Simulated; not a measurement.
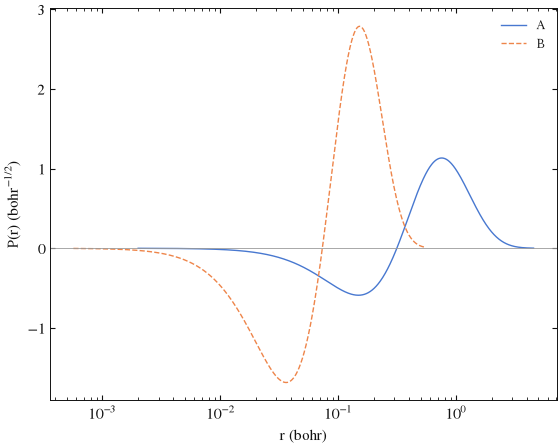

Two nuclei with the same 23 electrons, [Ar] 3d5 (high spin), were computed: Mn²⁺; Ra⁶⁵⁺. All numbers are computed, not measured: non-relativistic Kohn-Sham, PBE, spin-polarised, spherical densities, point nucleus (the in-house radial solver).

The plot shows P(r) = r R(r) of the 3p up orbital in both runs.

Assign A and B.

A is Mn²⁺ (⟨r⟩ = 0.906 bohr, eigenvalue −73.7 eV); B is Ra⁶⁵⁺ (⟨r⟩ = 0.162 bohr, eigenvalue −7708 eV). The larger nuclear charge pulls the orbital in.

Timing: of two timed runs behind this, the shorter needed 0.12 s of wall time and the longer 0.14 s, on one thread (processor not recorded).
